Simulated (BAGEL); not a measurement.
# CH3NO (formaldoxime): PBE0/def2-TZVP (density fitting with cc-pvqz-jkfit)

What is the energy change on altering one bond length of CH3NO (formaldoxime) at PBE0/def2-TZVP (density fitting with cc-pvqz-jkfit)? 

Program for the calculation: BAGEL 1.2.2.

## (1) The structure to begin with

CH3NO: 6 atoms, total charge 0, spin state singlet. As SMILES, `C=NO`. The shape is that of a PBE0-D4/def2-TZVP optimisation. This is one conformer, not always the lowest.

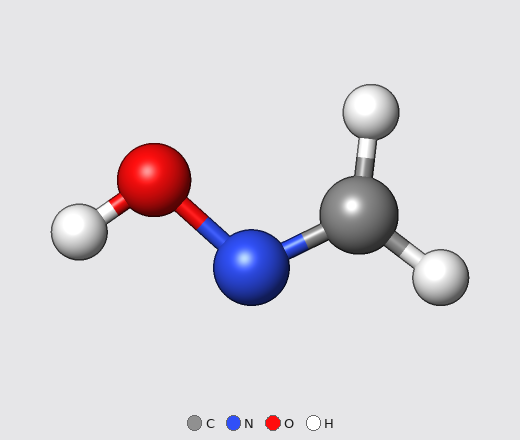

The structure, seen from a chosen angle (carbon grey, nitrogen blue, oxygen red, hydrogen white).

## (2) The energy at PBE0/def2-TZVP (density fitting with cc-pvqz-jkfit)

input.json reads:

```json
{ "bagel": [

{
  "title": "molecule",
  "basis": "def2-tzvp.json",
  "df_basis": "cc-pvqz-jkfit",
  "angstrom": "true",
  "geometry": [
    { "atom": "C", "xyz": [      -0.641460,       0.275060,      -0.529500 ] },
    { "atom": "N", "xyz": [      -0.060370,      -0.588400,       0.185960 ] },
    { "atom": "O", "xyz": [       1.092090,      -0.094130,       0.757850 ] },
    { "atom": "H", "xyz": [      -1.557810,      -0.036720,      -1.015390 ] },
    { "atom": "H", "xyz": [      -0.256650,       1.285210,      -0.662960 ] },
    { "atom": "H", "xyz": [       1.424190,      -0.841030,       1.264030 ] }
  ]
},

{ "title": "ks", "xc_func": "pbe0" },

{ "title": "print", "file": "orbitals.molden", "orbitals": "true" }

]}
```

The basis set def2-TZVP is read from a file made from the Basis Set Exchange's data (not shown).

Started as:

```bash
$ BAGEL_NUM_THREADS=1 BAGEL input.json > input.out
```

Log:

```text
* using 1 threads per process

  ===============================================================
  ===============================================================

  *** Geometry ***

  { "atom" : "C", "xyz" : [     -1.212184,      0.519788,     -1.000610 ] },
  { "atom" : "N", "xyz" : [     -0.114083,     -1.111915,      0.351413 ] },
  { "atom" : "O", "xyz" : [      2.063751,     -0.177880,      1.432129 ] },
  { "atom" : "H", "xyz" : [     -2.943834,     -0.069391,     -1.918809 ] },
  { "atom" : "H", "xyz" : [     -0.484998,      2.428695,     -1.252813 ] },
  { "atom" : "H", "xyz" : [      2.691329,     -1.589316,      2.388671 ] },

  Number of auxiliary basis functions:      471

  Since a DF basis is specified, we compute 2- and 3-index integrals:
    o Being stored without compression. Storage requirement is 0.046 GB

  Number of basis functions:      111
  Number of electrons      :       24

    * METHOD: MOLECULE                             0.18

  *** Kohn-Sham DFT ***

    * Removing 9412 points whose weight is below 1.00e-10
    * Grid points: 80024

  === Nuclear Repulsion ===
    71.3377561241

       - DIIS with orbital gradients will be used.

  === KS iteration (pbe0 / def2-tzvp.json) ===
      0       -137.21778302          0.17415032           0.27
      1       -126.07369253          0.16295374           0.26
      2       -142.54578216          0.17346882           0.32
      3       -162.49363590          0.11158657           0.27
      4       -167.69842881          0.07414221           0.26
      5       -168.82703657          0.04797525           0.26
      6       -169.12390225          0.03807065           0.27
      7       -169.56386627          0.01921740           0.33
      8       -169.68029526          0.00602364           0.32
      9       -169.69236758          0.00102124           0.25
     10       -169.69271706          0.00027842           0.25
     11       -169.69274310          0.00005020           0.25
     12       -169.69274396          0.00001776           0.31
     13       -169.69274405          0.00000501           0.27
     14       -169.69274405          0.00000441           0.28
     15       -169.69274406          0.00000076           0.30
     16       -169.69274406          0.00000035           0.29
     17       -169.69274406          0.00000021           0.29
     18       -169.69274406          0.00000003           0.27
     19       -169.69274406          0.00000001           0.28
    * SCF iteration converged.

    * Permanent dipole moment:
           (    0.017739,    -0.055099,     0.032867) a.u.

    * METHOD: KS                                   6.03

    * METHOD: PRINT                                0.01

  ===============================================================
```

Wall time 6.6 s (1 thread of Intel Xeon 6975P-C (Granite Rapids), shared host); peak memory 0.42 GiB.

## (3) The distorted shape at the same level

calc.json reads:

```json
{ "bagel": [

{
  "title": "molecule",
  "basis": "def2-tzvp.json",
  "df_basis": "cc-pvqz-jkfit",
  "angstrom": true,
  "geometry": [
    { "atom": "C", "xyz": [   -0.183261,    0.430958,   -0.286543 ] },
    { "atom": "N", "xyz": [    0.397829,   -0.432502,    0.428917 ] },
    { "atom": "O", "xyz": [    1.550289,    0.061768,    1.000807 ] },
    { "atom": "H", "xyz": [   -1.557810,   -0.036720,   -1.015390 ] },
    { "atom": "H", "xyz": [    0.201549,    1.441108,   -0.420003 ] },
    { "atom": "H", "xyz": [    1.882389,   -0.685132,    1.506987 ] }
  ]
},
{ "title": "ks", "xc_func": "pbe0" },
{ "title": "print", "file": "orbitals.molden", "orbitals": true }

]}
```

The basis set def2-TZVP is read from a file made from the Basis Set Exchange's data (not shown).

Started as:

```bash
$ BAGEL_NUM_THREADS=1 BAGEL calc.json > calc.out
```

Log:

```text
* using 1 threads per process

  ===============================================================
  ===============================================================

  *** Geometry ***

  { "atom" : "C", "xyz" : [     -0.346313,      0.814393,     -0.541488 ] },
  { "atom" : "N", "xyz" : [      0.751788,     -0.817310,      0.810536 ] },
  { "atom" : "O", "xyz" : [      2.929622,      0.116725,      1.891251 ] },
  { "atom" : "H", "xyz" : [     -2.943834,     -0.069391,     -1.918809 ] },
  { "atom" : "H", "xyz" : [      0.380872,      2.723299,     -0.793691 ] },
  { "atom" : "H", "xyz" : [      3.557200,     -1.294712,      2.847793 ] },

  Number of auxiliary basis functions:      471

  Since a DF basis is specified, we compute 2- and 3-index integrals:
    o Being stored without compression. Storage requirement is 0.046 GB

  Number of basis functions:      111
  Number of electrons      :       24

    * METHOD: MOLECULE                             0.18

  *** Kohn-Sham DFT ***

    * Removing 8867 points whose weight is below 1.00e-10
    * Grid points: 80569

  === Nuclear Repulsion ===
    69.7521496973

       - DIIS with orbital gradients will be used.

  === KS iteration (pbe0 / def2-tzvp.json) ===
      0       -137.51716626          0.17360178           0.26
      1       -126.75273941          0.14728061           0.27
      2       -143.12702897          0.17152457           0.32
      3       -159.75761939          0.10974311           0.26
      4       -165.08310626          0.09702215           0.27
      5       -166.04660205          0.08716473           0.26
      6       -166.41641133          0.08431054           0.27
      7       -148.21516948          0.16653071           0.27
      8       -169.53576348          0.01339024           0.29
      9       -169.51491080          0.01622767           0.26
     10       -169.60792769          0.00323633           0.25
     11       -169.61136845          0.00169412           0.25
     12       -169.61214976          0.00079352           0.26
     13       -169.61240178          0.00012342           0.28
     14       -169.61240716          0.00001294           0.26
     15       -169.61240722          0.00000516           0.25
     16       -169.61240723          0.00000190           0.26
     17       -169.61240723          0.00000067           0.27
     18       -169.61240723          0.00000017           0.25
     19       -169.61240723          0.00000006           0.25
     20       -169.61240723          0.00000002           0.25
     21       -169.61240723          0.00000000           0.24
    * SCF iteration converged.

    * Permanent dipole moment:
           (   -0.090405,    -0.062069,    -0.035921) a.u.

    * METHOD: KS                                   6.20

    * METHOD: PRINT                                0.01

  ===============================================================
```

Run time: 6.9 s. Hardware: 1 thread of Intel Xeon 6975P-C (Granite Rapids), shared host; peak memory 0.42 GiB.

## (4) Summary of results

Level: PBE0/def2-TZVP (density fitting with cc-pvqz-jkfit).

```
                                                         quantity          value
                                        first shape: total energy  -169.69274 Eh
                                       first shape: dipole moment         0.17 D
                                         first shape: HOMO energy       -7.80 eV
                                         first shape: LUMO energy       -0.22 eV
                                       first shape: HOMO–LUMO gap        7.58 eV
                                    distorted shape: total energy  -169.61241 Eh
                                   distorted shape: dipole moment         0.29 D
                                     distorted shape: HOMO energy       -7.92 eV
                                     distorted shape: LUMO energy       -0.78 eV
                                   distorted shape: HOMO–LUMO gap        7.14 eV
energy change with the C1–H4 bond stretched from 1.083 to 1.625 Å       2.186 eV
```

In words: With the C1–H4 bond stretched from 1.083 to 1.625 Å the energy rises by 2.19 eV (211 kJ/mol).
